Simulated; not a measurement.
**SrRu3: a trial structure relaxed**

Aim: relax SrRu3 from this start, A15 type (Pm-3n, No. 223), and see where it ends.

Computed with an electronic-structure code (DFT PBE, scalar-relativistic, plane waves, PAW, unless a step's input says otherwise).

### 1 The system as given

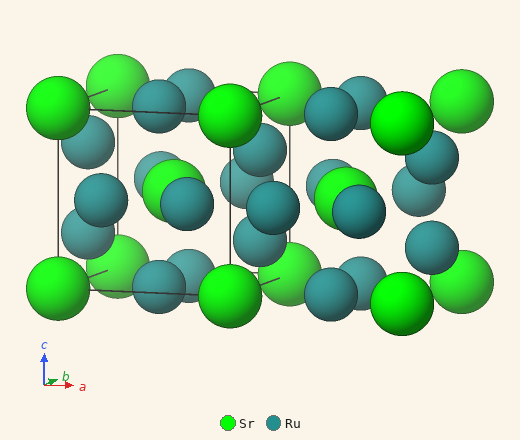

Start, viewed slightly off an axis; strontium green, ruthenium teal. 2×1×1 cells are drawn. Atoms on the faces are drawn again on the opposite ones.

As a file:

```
CELL_PARAMETERS angstrom
5.29170 0.00000 0.00000
0.00000 5.29170 0.00000
0.00000 0.00000 5.29170
ATOMIC_POSITIONS crystal
Sr 0.00000 0.00000 0.00000
Sr 0.50000 0.50000 0.50000
Ru 0.00000 0.50000 0.25000
Ru 0.00000 0.50000 0.75000
Ru 0.25000 0.00000 0.50000
Ru 0.75000 0.00000 0.50000
Ru 0.50000 0.75000 0.00000
Ru 0.50000 0.25000 0.00000
```

### 2 Quick check of gap, pressure and forces

input.yaml reads:

```yaml
crystal:
  lattice:
    - [5.2916982659, 0.0, 0.0]
    - [0.0, 5.2916982659, 0.0]
    - [0.0, 0.0, 5.2916982659]
  atoms:
    - { symbol: Sr, position: [0.0, 0.0, 0.0] }
    - { symbol: Sr, position: [0.5, 0.5, 0.5] }
    - { symbol: Ru, position: [0.0, 0.5, 0.25] }
    - { symbol: Ru, position: [0.0, 0.5, 0.75] }
    - { symbol: Ru, position: [0.25, 0.0, 0.5] }
    - { symbol: Ru, position: [0.75, 0.0, 0.5] }
    - { symbol: Ru, position: [0.5, 0.75, 0.0] }
    - { symbol: Ru, position: [0.5, 0.25, 0.0] }
basis:
  ecutwfc: 420
kpoints:
  mp_grid: { grid: [4, 4, 4] }
hamiltonian:
  xc: pbe
scf:
  occupations: { method: gaussian, width: 0.1 }
  lower_state_search: "off"
output:
  forces: true
  stress: true
  eigenvalues: true
```

The run is started by

```bash
$ dft run input.yaml --threads 1 --pin off --max-ram 2560MiB --backend cpu --events-out ev --progress --plain --runs-dir out
```

Log, cut to the lines that bear on the results:

```text
Warning: RAYON_NUM_THREADS=1 ignored (pool sized by the plan → 1); use --threads N
[...]
Pseudopotentials: kind: paw
Pseudopotential: Sr, paw, valence charge 10, recommended cutoff 420 eV (normal), Sr.paw
Pseudopotential: Ru, paw, valence charge 16, recommended cutoff 420 eV (normal), Ru.paw
Functional definition: PBE
[...]
Crystal: 8 atoms, lattice volume = 148.179 Å³
Basis set: ecut = 420 eV, 2945 PW (Γ), exchange–correlation on 72×72×72 points (8 copies of the dense FFT grid, shifted against one another)
Bands: 70, of which v1, the nominal top of the filled ones, is band 58 counted from 1 (57 counted from 0)
Symmetry: 48 space group operations
Space group: Pm-3n (ITA 223), of the structure as read, at distance tolerance 5.3e-5 Å
[...]
Entropy (-TS):   -0.056556 eV (-7.070 meV/atom)
Fermi energy:    16.075479 eV
[...]
--- Forces (eV/Å), atoms counted from 1 ---
  atom   1  Sr    -0.00000000     0.00000000     0.00000000
  atom   2  Sr    -0.00000000    -0.00000000     0.00000000
  atom   3  Ru    -0.00000000     0.00000000     0.00000000
  atom   4  Ru    -0.00000000     0.00000000    -0.00000000
  atom   5  Ru    -0.00000000     0.00000000     0.00000000
  atom   6  Ru     0.00000000    -0.00000000     0.00000000
  atom   7  Ru    -0.00000000    -0.00000000     0.00000000
  atom   8  Ru     0.00000000    -0.00000000     0.00000000
[...]
--- Stress (GPa, compression-positive) ---
       -4.785577      -0.000000       0.000000
        0.000000      -4.785577       0.000000
        0.000000       0.000000      -4.785577
  P = ⅓ Tr σ = -4.7856 GPa (-47.856 kbar)
--- Band table (eV; the first three rows and the last of 10) ---
[...]
```

Wall time 7.1 s (1 thread of Intel Xeon Platinum 8259CL at 2.50GHz (Skylake/Cascade Lake), shared host); peak memory 0.48 GiB.

From the probe: pressure -4.8 GPa, largest force 0.00 eV/Å, gap on this mesh none (metal). Stress or forces are large, so a loose relaxation on a coarse mesh comes first.

(Continued in part 2 of 4.)
